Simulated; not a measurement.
Run report: Th$_{18}$B, molecular dynamics (part 4 of 5)

Th$_{18}$B (slab, 19 atoms in the cell); DFT PBE, scalar-relativistic, plane waves, PAW, no spin polarisation; cutoff 150 eV, 1×3×1 k-mesh, Fermi–Dirac smearing of 0.05 eV. One setting was made poor on purpose. The input holds or restrains some coordinates. It belongs to a series of runs on one base structure; here: dynamics from the start.

Geometry of the input (Å; fractional positions):
```
15.2400  0.0000  0.0000
0.0000  7.1842  0.0000
0.0000  0.0000  14.5921
Th 0.0000  0.0000  0.0685
Th 0.3333  0.0000  0.0685
Th 0.6667  0.0000  0.0685
Th 0.0000  0.5000  0.0685
Th 0.3333  0.5000  0.0685
Th 0.6667  0.5000  0.0685
Th 0.1591  0.2492  0.1896
Th 0.5077  0.2499  0.1897
Th 0.8333  0.2493  0.1434
Th 0.1677  0.7499  0.1843
Th 0.4990  0.7494  0.1847
Th 0.8334  0.7495  0.1658
Th -0.0340  0.0138  0.3059
Th 0.3334  0.0016  0.3006
Th 0.7011  0.0145  0.3061
Th -0.0339  0.4831  0.3056
Th 0.3329  0.4974  0.3007
Th 0.7011  0.4834  0.3059
B  0.8337  0.2488  0.3181
```

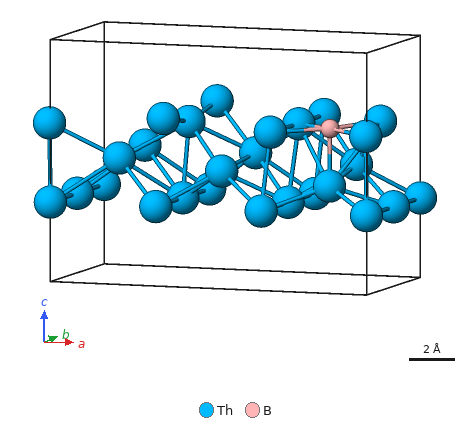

Figure 1. The geometry at step 120 of the log (ball-and-stick view of the cell of the calculation, with the vacuum cut short, seen slightly off an axis).

## Trajectory as extended XYZ, continued
```
19
Lattice="15.2400 0.0000 0.0000 0.0000 7.1842 0.0000 0.0000 0.0000 14.5921" Properties=species:S:1:pos:R:3:forces:R:3 step=85 time_fs=127.5 energy=-238248.13178 temperature=543.9
Th    0.0000    0.0000    1.0000    1.3315  -0.2313  -0.6993
Th    5.0800    0.0000    1.0000   -0.0690  -0.4956   0.2353
Th   10.1600    0.0000    1.0000   -0.1013   0.0507  -1.2582
Th    0.0000    3.5921    1.0000    1.2782  -0.0082   0.1797
Th    5.0800    3.5921    1.0000   -0.5299   0.5643  -0.6446
Th   10.1600    3.5921    1.0000   -0.5964   0.6372  -0.5505
Th    2.6235    1.5667    2.8199    0.0318   1.0348   0.4306
Th    7.5542    1.9496    2.4174    0.4957  -0.2189   1.2365
Th   12.6931    1.8499    1.9364    0.1776  -0.0087   1.3702
Th    2.6351    5.3906    2.9991   -0.1102  -0.3142  -0.2012
Th    7.8956    5.7269    2.7777   -1.0313  -1.1825   0.6100
Th   12.8494    5.4541    2.5167   -0.6878  -0.1181   0.3488
Th   -0.1522    0.2199    4.5313   -0.9449   0.0428   0.0003
Th    5.3702   -0.0918    4.9640   -0.1574   0.2397  -1.0608
Th   10.6259    0.0819    4.4680    0.0385   0.4151   0.5058
Th   -0.6880    3.5605    4.7641    0.3944  -0.1933  -0.2502
Th    5.2506    3.6068    4.4065    0.2277   0.0352   0.3194
Th   10.7003    3.5715    4.5765    0.0482  -0.6094  -0.1453
B    12.7010    1.6735    4.7820    0.2047   0.3603  -0.4265
19
Lattice="15.2400 0.0000 0.0000 0.0000 7.1842 0.0000 0.0000 0.0000 14.5921" Properties=species:S:1:pos:R:3:forces:R:3 step=90 time_fs=135.0 energy=-238248.10796 temperature=539.7
Th    0.0000    0.0000    1.0000    1.3111  -0.2416  -0.6068
Th    5.0800    0.0000    1.0000   -0.0710  -0.5222   0.2659
Th   10.1600    0.0000    1.0000   -0.0750   0.0692  -1.1300
Th    0.0000    3.5921    1.0000    1.3029   0.0218   0.1865
Th    5.0800    3.5921    1.0000   -0.5595   0.5866  -0.6232
Th   10.1600    3.5921    1.0000   -0.6101   0.6386  -0.5446
Th    2.6375    1.5742    2.8337    0.0177   0.9618   0.4150
Th    7.5473    1.9590    2.4199    0.5436  -0.3014   1.2337
Th   12.7015    1.8650    1.9402    0.0675  -0.1692   1.4421
Th    2.6355    5.3813    3.0160   -0.0936  -0.2338  -0.2083
Th    7.8947    5.7254    2.7974   -0.9988  -1.1250   0.5136
Th   12.8462    5.4463    2.5315   -0.6521   0.0137   0.2990
Th   -0.1420    0.2229    4.5396   -1.0443   0.1214  -0.0528
Th    5.3859   -0.0928    4.9830   -0.1759   0.2326  -1.0753
Th   10.6159    0.0823    4.4855   -0.0330   0.3681   0.4076
Th   -0.6847    3.5752    4.7808    0.2633  -0.3653  -0.2739
Th    5.2667    3.6076    4.4163    0.2075   0.0564   0.3154
Th   10.7014    3.5712    4.5818   -0.0627  -0.5560  -0.1106
B    12.6426    1.6851    4.8101    0.6624   0.4443  -0.4533
19
Lattice="15.2400 0.0000 0.0000 0.0000 7.1842 0.0000 0.0000 0.0000 14.5921" Properties=species:S:1:pos:R:3:forces:R:3 step=95 time_fs=142.5 energy=-238248.11837 temperature=556.8
Th    0.0000    0.0000    1.0000    1.2854  -0.2496  -0.5114
Th    5.0800    0.0000    1.0000   -0.0741  -0.5448   0.2979
Th   10.1600    0.0000    1.0000   -0.0575   0.0827  -0.9811
Th    0.0000    3.5921    1.0000    1.3194   0.0578   0.1952
Th    5.0800    3.5921    1.0000   -0.5832   0.6061  -0.5981
Th   10.1600    3.5921    1.0000   -0.6167   0.6342  -0.5269
Th    2.6516    1.5841    2.8485   -0.0010   0.8777   0.3920
Th    7.5416    1.9677    2.4254    0.5854  -0.3890   1.2239
Th   12.7101    1.8799    1.9474   -0.0233  -0.3256   1.4412
Th    2.6357    5.3713    3.0326   -0.0750  -0.1465  -0.2181
Th    7.8915    5.7213    2.8186   -0.9518  -1.0616   0.4110
Th   12.8415    5.4384    2.5472   -0.6096   0.1586   0.2271
Th   -0.1341    0.2262    4.5478   -1.0790   0.1684  -0.1144
Th    5.4012   -0.0933    4.9997   -0.1937   0.2300  -1.0790
Th   10.6056    0.0837    4.5041    0.0252   0.4166   0.3024
Th   -0.6807    3.5893    4.7971    0.2334  -0.4251  -0.2843
Th    5.2834    3.6086    4.4269    0.1836   0.0768   0.3157
Th   10.7023    3.5696    4.5869   -0.1914  -0.4763  -0.0798
B    12.6159    1.7184    4.8159    0.8241   0.3096  -0.4130
19
Lattice="15.2400 0.0000 0.0000 0.0000 7.1842 0.0000 0.0000 0.0000 14.5921" Properties=species:S:1:pos:R:3:forces:R:3 step=100 time_fs=150.0 energy=-238248.17095 temperature=600.7
Th    0.0000    0.0000    1.0000    1.2532  -0.2552  -0.4163
Th    5.0800    0.0000    1.0000   -0.0792  -0.5652   0.3316
Th   10.1600    0.0000    1.0000   -0.0475   0.0898  -0.8157
Th    0.0000    3.5921    1.0000    1.3261   0.1005   0.2067
Th    5.0800    3.5921    1.0000   -0.5999   0.6235  -0.5673
Th   10.1600    3.5921    1.0000   -0.6165   0.6249  -0.4972
Th    2.6659    1.5961    2.8645   -0.0236   0.7870   0.3627
Th    7.5372    1.9757    2.4337    0.6196  -0.4790   1.2052
Th   12.7187    1.8942    1.9581   -0.0870  -0.4769   1.3653
Th    2.6356    5.3608    3.0488   -0.0520  -0.0563  -0.2316
Th    7.8860    5.7146    2.8409   -0.8856  -0.9937   0.3061
Th   12.8352    5.4309    2.5635   -0.5649   0.3096   0.1415
Th   -0.1287    0.2299    4.5558   -1.0706   0.1984  -0.1787
Th    5.4163   -0.0933    5.0141   -0.2113   0.2324  -1.0732
Th   10.5954    0.0860    4.5236    0.2066   0.5603   0.1919
Th   -0.6761    3.6025    4.8128    0.3059  -0.3864  -0.2805
Th    5.3008    3.6097    4.4384    0.1545   0.0951   0.3202
Th   10.7028    3.5668    4.5918   -0.3010  -0.4116  -0.0513
B    12.6291    1.7670    4.8011    0.6733   0.0029  -0.3194
19
Lattice="15.2400 0.0000 0.0000 0.0000 7.1842 0.0000 0.0000 0.0000 14.5921" Properties=species:S:1:pos:R:3:forces:R:3 step=105 time_fs=157.5 energy=-238248.23041 temperature=650.7
Th    0.0000    0.0000    1.0000    1.2149  -0.2597  -0.3240
Th    5.0800    0.0000    1.0000   -0.0866  -0.5836   0.3665
Th   10.1600    0.0000    1.0000   -0.0441   0.0901  -0.6438
Th    0.0000    3.5921    1.0000    1.3252   0.1492   0.2229
Th    5.0800    3.5921    1.0000   -0.6095   0.6389  -0.5281
Th   10.1600    3.5921    1.0000   -0.6123   0.6131  -0.4566
Th    2.6803    1.6101    2.8815   -0.0472   0.6923   0.3295
Th    7.5342    1.9826    2.4450    0.6448  -0.5687   1.1757
Th   12.7273    1.9075    1.9720   -0.1286  -0.6242   1.2139
Th    2.6355    5.3501    3.0647   -0.0250   0.0332  -0.2488
Th    7.8784    5.7055    2.8642   -0.7962  -0.9191   0.2003
Th   12.8276    5.4239    2.5804   -0.5178   0.4511   0.0555
Th   -0.1257    0.2341    4.5636   -1.0354   0.2213  -0.2432
Th    5.4311   -0.0927    5.0260   -0.2305   0.2389  -1.0597
Th   10.5855    0.0896    4.5438    0.4110   0.7067   0.0689
Th   -0.6707    3.6149    4.8280    0.4769  -0.2549  -0.2634
Th    5.3187    3.6111    4.4508    0.1194   0.1101   0.3296
Th   10.7027    3.5631    4.5967   -0.3453  -0.3950  -0.0253
B    12.6756    1.8161    4.7702    0.2863  -0.3399  -0.1701
19
Lattice="15.2400 0.0000 0.0000 0.0000 7.1842 0.0000 0.0000 0.0000 14.5921" Properties=species:S:1:pos:R:3:forces:R:3 step=110 time_fs=165.0 energy=-238248.26601 temperature=688.6
Th    0.0000    0.0000    1.0000    1.1735  -0.2640  -0.2359
Th    5.0800    0.0000    1.0000   -0.0957  -0.5972   0.4018
Th   10.1600    0.0000    1.0000   -0.0473   0.0850  -0.4760
Th    0.0000    3.5921    1.0000    1.3192   0.2012   0.2455
Th    5.0800    3.5921    1.0000   -0.6115   0.6500  -0.4801
Th   10.1600    3.5921    1.0000   -0.6067   0.6021  -0.4088
Th    2.6948    1.6259    2.8994   -0.0677   0.5956   0.2928
Th    7.5327    1.9883    2.4592    0.6607  -0.6541   1.1342
Th   12.7356    1.9195    1.9890   -0.1617  -0.7645   0.9939
Th    2.6353    5.3394    3.0801    0.0008   0.1190  -0.2683
Th    7.8688    5.6941    2.8882   -0.6834  -0.8364   0.0917
Th   12.8187    5.4180    2.5976   -0.4648   0.5708  -0.0218
Th   -0.1251    0.2389    4.5708   -0.9772   0.2340  -0.3038
Th    5.4455   -0.0915    5.0357   -0.2533   0.2477  -1.0408
Th   10.5765    0.0950    4.5643    0.5582   0.7767  -0.0581
Th   -0.6641    3.6270    4.8428    0.6821  -0.0812  -0.2401
Th    5.3371    3.6128    4.4641    0.0774   0.1207   0.3463
Th   10.7017    3.5583    4.6016   -0.3132  -0.4183  -0.0068
B    12.7367    1.8491    4.7306   -0.1895  -0.5871   0.0344
19
Lattice="15.2400 0.0000 0.0000 0.0000 7.1842 0.0000 0.0000 0.0000 14.5921" Properties=species:S:1:pos:R:3:forces:R:3 step=115 time_fs=172.5 energy=-238248.28751 temperature=719.9
Th    0.0000    0.0000    1.0000    1.1330  -0.2695  -0.1540
Th    5.0800    0.0000    1.0000   -0.1052  -0.6031   0.4372
Th   10.1600    0.0000    1.0000   -0.0570   0.0769  -0.3197
Th    0.0000    3.5921    1.0000    1.3088   0.2535   0.2733
Th    5.0800    3.5921    1.0000   -0.6051   0.6525  -0.4257
Th   10.1600    3.5921    1.0000   -0.6000   0.5940  -0.3594
Th    2.7093    1.6433    2.9183   -0.0818   0.4994   0.2522
Th    7.5328    1.9925    2.4762    0.6681  -0.7306   1.0803
Th   12.7437    1.9299    2.0086   -0.1977  -0.8877   0.7281
Th    2.6351    5.3288    3.0952    0.0202   0.1994  -0.2881
Th    7.8575    5.6806    2.9128   -0.5513  -0.7459  -0.0228
Th   12.8085    5.4133    2.6150   -0.4036   0.6676  -0.0858
Th   -0.1269    0.2443    4.5774   -0.8993   0.2265  -0.3517
Th    5.4595   -0.0897    5.0430   -0.2806   0.2574  -1.0180
Th   10.5687    0.1022    4.5851    0.6337   0.7629  -0.1687
Th   -0.6558    3.6389    4.8573    0.7812   0.0091  -0.2330
Th    5.3559    3.6148    4.4784    0.0281   0.1258   0.3730
Th   10.7000    3.5525    4.6065   -0.2471  -0.4457   0.0021
B    12.7896    1.8536    4.6924   -0.5444  -0.6426   0.2807
19
Lattice="15.2400 0.0000 0.0000 0.0000 7.1842 0.0000 0.0000 0.0000 14.5921" Properties=species:S:1:pos:R:3:forces:R:3 step=120 time_fs=180.0 energy=-238248.32552 temperature=762.7
Th    0.0000    0.0000    1.0000    1.0948  -0.2766  -0.0800
Th    5.0800    0.0000    1.0000   -0.1138  -0.6003   0.4724
Th   10.1600    0.0000    1.0000   -0.0718   0.0679  -0.1800
Th    0.0000    3.5921    1.0000    1.2927   0.3018   0.3041
Th    5.0800    3.5921    1.0000   -0.5898   0.6437  -0.3676
Th   10.1600    3.5921    1.0000   -0.5907   0.5893  -0.3135
Th    2.7238    1.6621    2.9380   -0.0884   0.4068   0.2092
Th    7.5344    1.9950    2.4961    0.6667  -0.7943   1.0136
Th   12.7514    1.9383    2.0301   -0.2372  -0.9803   0.4733
Th    2.6350    5.3185    3.1097    0.0326   0.2745  -0.3066
Th    7.8448    5.6651    2.9376   -0.4054  -0.6489  -0.1443
Th   12.7973    5.4101    2.6324   -0.3344   0.7447  -0.1330
Th   -0.1307    0.2503    4.5833   -0.8150   0.1977  -0.3767
Th    5.4730   -0.0873    5.0480   -0.3122   0.2682  -0.9911
Th   10.5622    0.1113    4.6057    0.6495   0.6905  -0.2485
Th   -0.6456    3.6510    4.8714    0.6822  -0.0817  -0.2704
Th    5.3750    3.6170    4.4938   -0.0284   0.1241   0.4104
Th   10.6977    3.5456    4.6115   -0.1960  -0.4539   0.0090
B    12.8168    1.8266    4.6678   -0.6354  -0.4732   0.5197
19
Lattice="15.2400 0.0000 0.0000 0.0000 7.1842 0.0000 0.0000 0.0000 14.5921" Properties=species:S:1:pos:R:3:forces:R:3 step=125 time_fs=187.5 energy=-238248.38649 temperature=821.1
Th    0.0000    0.0000    1.0000    1.0560  -0.2847  -0.0144
Th    5.0800    0.0000    1.0000   -0.1203  -0.5894   0.5079
Th   10.1600    0.0000    1.0000   -0.0889   0.0591  -0.0621
Th    0.0000    3.5921    1.0000    1.2705   0.3433   0.3354
Th    5.0800    3.5921    1.0000   -0.5660   0.6238  -0.3065
Th   10.1600    3.5921    1.0000   -0.5773   0.5872  -0.2740
Th    2.7383    1.6821    2.9585   -0.0885   0.3195   0.1662
Th    7.5376    1.9957    2.5185    0.6558  -0.8434   0.9343
Th   12.7587    1.9446    2.0531   -0.2738  -1.0386   0.3199
Th    2.6349    5.3087    3.1238    0.0403   0.3437  -0.3244
Th    7.8309    5.6480    2.9625   -0.2506  -0.5465  -0.2720
Th   12.7851    5.4087    2.6497   -0.2603   0.8005  -0.1624
Th   -0.1366    0.2569    4.5884   -0.7444   0.1595  -0.3737
Th    5.4859   -0.0843    5.0507   -0.3471   0.2815  -0.9598
Th   10.5572    0.1222    4.6260    0.6055   0.5695  -0.2922
Th   -0.6337    3.6631    4.8850    0.4458  -0.3078  -0.3508
Th    5.3944    3.6197    4.5103   -0.0927   0.1142   0.4561
Th   10.6948    3.5375    4.6166   -0.1738  -0.4378   0.0246
B    12.8132    1.7760    4.6687   -0.4902  -0.1535   0.6479
19
Lattice="15.2400 0.0000 0.0000 0.0000 7.1842 0.0000 0.0000 0.0000 14.5921" Properties=species:S:1:pos:R:3:forces:R:3 step=130 time_fs=195.0 energy=-238248.45083 temperature=883.7
Th    0.0000    0.0000    1.0000    1.0138  -0.2924   0.0439
Th    5.0800    0.0000    1.0000   -0.1241  -0.5710   0.5440
Th   10.1600    0.0000    1.0000   -0.1042   0.0487   0.0303
Th    0.0000    3.5921    1.0000    1.2433   0.3788   0.3645
Th    5.0800    3.5921    1.0000   -0.5343   0.5939  -0.2407
Th   10.1600    3.5921    1.0000   -0.5589   0.5876  -0.2415
Th    2.7527    1.7032    2.9797   -0.0839   0.2358   0.1257
Th    7.5424    1.9944    2.5435    0.6340  -0.8768   0.8431
Th   12.7654    1.9485    2.0772   -0.3063  -1.0741   0.3283
Th    2.6349    5.2996    3.1372    0.0457   0.4060  -0.3438
Th    7.8162    5.6292    2.9871   -0.0913  -0.4399  -0.4037
Th   12.7721    5.4091    2.6669   -0.1859   0.8255  -0.1801
Th   -0.1442    0.2639    4.5927   -0.7055   0.1298  -0.3449
Th    5.4983   -0.0805    5.0512   -0.3832   0.2979  -0.9259
Th   10.5535    0.1345    4.6459    0.4881   0.3918  -0.3020
Th   -0.6206    3.6746    4.8980    0.2051  -0.5375  -0.4405
Th    5.4137    3.6226    4.5282   -0.1664   0.0952   0.5079
Th   10.6916    3.5283    4.6218   -0.1694  -0.3957   0.0543
B    12.7853    1.7169    4.7015   -0.2166   0.1962   0.5812
19
Lattice="15.2400 0.0000 0.0000 0.0000 7.1842 0.0000 0.0000 0.0000 14.5921" Properties=species:S:1:pos:R:3:forces:R:3 step=135 time_fs=202.5 energy=-238248.49635 temperature=936.7
Th    0.0000    0.0000    1.0000    0.9691  -0.2988   0.0956
Th    5.0800    0.0000    1.0000   -0.1252  -0.5454   0.5804
Th   10.1600    0.0000    1.0000   -0.1151   0.0325   0.0984
Th    0.0000    3.5921    1.0000    1.2098   0.4091   0.3913
Th    5.0800    3.5921    1.0000   -0.4950   0.5567  -0.1676
Th   10.1600    3.5921    1.0000   -0.5350   0.5891  -0.2132
Th    2.7673    1.7252    3.0015   -0.0760   0.1515   0.0888
Th    7.5487    1.9910    2.5709    0.6006  -0.8947   0.7420
Th   12.7715    1.9499    2.1024   -0.3412  -1.0949   0.4613
Th    2.6350    5.2913    3.1501    0.0516   0.4617  -0.3670
Th    7.8011    5.6092    3.0110    0.0677  -0.3311  -0.5377
Th   12.7585    5.4114    2.6839   -0.1144   0.8089  -0.1965
Th   -0.1537    0.2714    4.5963   -0.7027   0.1193  -0.2987
Th    5.5099   -0.0760    5.0496   -0.4187   0.3166  -0.8918
Th   10.5508    0.1480    4.6654    0.3042   0.1611  -0.2920
Th   -0.6068    3.6851    4.9101    0.0350  -0.6873  -0.5109
Th    5.4330    3.6258    4.5475   -0.2511   0.0678   0.5651
Th   10.6879    3.5180    4.6272   -0.1700  -0.3240   0.0975
B    12.7462    1.6667    4.7635    0.1062   0.5020   0.3548
19
Lattice="15.2400 0.0000 0.0000 0.0000 7.1842 0.0000 0.0000 0.0000 14.5921" Properties=species:S:1:pos:R:3:forces:R:3 step=140 time_fs=210.0 energy=-238248.52076 temperature=978.4
Th    0.0000    0.0000    1.0000    0.9252  -0.3033   0.1416
Th    5.0800    0.0000    1.0000   -0.1250  -0.5143   0.6180
Th   10.1600    0.0000    1.0000   -0.1223   0.0081   0.1490
Th    0.0000    3.5921    1.0000    1.1668   0.4342   0.4182
Th    5.0800    3.5921    1.0000   -0.4491   0.5173  -0.0866
Th   10.1600    3.5921    1.0000   -0.5046   0.5884  -0.1838
Th    2.7818    1.7478    3.0238   -0.0665   0.0620   0.0553
Th    7.5566    1.9855    2.6003    0.5560  -0.8998   0.6340
Th   12.7769    1.9488    2.1290   -0.3790  -1.0923   0.6179
Th    2.6352    5.2840    3.1623    0.0623   0.5123  -0.3950
Th    7.7859    5.5881    3.0341    0.2217  -0.2233  -0.6714
Th   12.7444    5.4157    2.7008   -0.0480   0.7499  -0.2212
Th   -0.1649    0.2792    4.5992   -0.7195   0.1238  -0.2444
Th    5.5206   -0.0706    5.0458   -0.4532   0.3352  -0.8582
Th   10.5489    0.1620    4.6844    0.1276  -0.0712  -0.2841
Th   -0.5927    3.6940    4.9212   -0.0651  -0.7518  -0.5538
Th    5.4520    3.6291    4.5684   -0.3457   0.0333   0.6260
Th   10.6837    3.5068    4.6329   -0.1719  -0.2202   0.1514
B    12.7117    1.6408    4.8443    0.3902   0.7118   0.0871
19
Lattice="15.2400 0.0000 0.0000 0.0000 7.1842 0.0000 0.0000 0.0000 14.5921" Properties=species:S:1:pos:R:3:forces:R:3 step=145 time_fs=217.5 energy=-238248.54916 temperature=1023.1
Th    0.0000    0.0000    1.0000    0.8831  -0.3058   0.1833
Th    5.0800    0.0000    1.0000   -0.1260  -0.4803   0.6584
Th   10.1600    0.0000    1.0000   -0.1286  -0.0238   0.1918
Th    0.0000    3.5921    1.0000    1.1129   0.4533   0.4464
Th    5.0800    3.5921    1.0000   -0.3980   0.4815   0.0009
Th   10.1600    3.5921    1.0000   -0.4674   0.5839  -0.1506
Th    2.7964    1.7708    3.0466   -0.0575  -0.0354   0.0245
Th    7.5658    1.9778    2.6317    0.5032  -0.8951   0.5211
Th   12.7815    1.9451    2.1575   -0.4113  -1.0530   0.7186
Th    2.6356    5.2778    3.1737    0.0821   0.5610  -0.4278
Th    7.7711    5.5662    3.0559    0.3685  -0.1200  -0.8014
Th   12.7301    5.4217    2.7173    0.0099   0.6602  -0.2593
Th   -0.1780    0.2874    4.6015   -0.7281   0.1305  -0.1882
Th    5.5305   -0.0644    5.0399   -0.4870   0.3508  -0.8231
Th   10.5473    0.1760    4.7031    0.0760  -0.2201  -0.2862
Th   -0.5785    3.7014    4.9312   -0.1201  -0.7540  -0.5706
Th    5.4704    3.6326    4.5911   -0.4464  -0.0074   0.6868
Th   10.6791    3.4950    4.6391   -0.1775  -0.0844   0.2130
B    12.6958    1.6499    4.9307    0.5123   0.7581  -0.1377
19
Lattice="15.2400 0.0000 0.0000 0.0000 7.1842 0.0000 0.0000 0.0000 14.5921" Properties=species:S:1:pos:R:3:forces:R:3 step=150 time_fs=225.0 energy=-238248.59877 temperature=1080.8
Th    0.0000    0.0000    1.0000    0.8429  -0.3068   0.2212
Th    5.0800    0.0000    1.0000   -0.1309  -0.4456   0.7019
Th   10.1600    0.0000    1.0000   -0.1357  -0.0611   0.2339
Th    0.0000    3.5921    1.0000    1.0475   0.4649   0.4773
Th    5.0800    3.5921    1.0000   -0.3437   0.4525   0.0931
Th   10.1600    3.5921    1.0000   -0.4253   0.5762  -0.1142
Th    2.8110    1.7941    3.0697   -0.0509  -0.1416  -0.0050
Th    7.5764    1.9679    2.6647    0.4458  -0.8818   0.4032
Th   12.7851    1.9388    2.1881   -0.4307  -0.9730   0.7361
Th    2.6362    5.2728    3.1843    0.1129   0.6115  -0.4639
Th    7.7569    5.5437    3.0761    0.5073  -0.0225  -0.9242
Th   12.7155    5.4295    2.7334    0.0555   0.5570  -0.3076
Th   -0.1930    0.2961    4.6035   -0.7069   0.1294  -0.1333
Th    5.5394   -0.0573    5.0321   -0.5192   0.3618  -0.7835
Th   10.5458    0.1898    4.7214    0.1867  -0.2511  -0.2884
Th   -0.5645    3.7071    4.9400   -0.1415  -0.7050  -0.5657
Th    5.4880    3.6362    4.6157   -0.5477  -0.0535   0.7419
Th   10.6739    3.4828    4.6459   -0.1866   0.0782   0.2779
B    12.7047    1.6965    5.0117    0.4204   0.6104  -0.3007
```

The PBE dynamics run behind this (19 atoms in its input) needed 3.3 min on 4 threads of Intel Xeon 6975P-C (Granite Rapids), with a peak memory of 0.89 GiB. The command was `dft run input.yaml --threads 4 --pin off --max-ram 10240MiB --backend cpu --events-out ev --progress --plain --runs-dir out`. The host was shared, so the time is rough. The program was a development build.
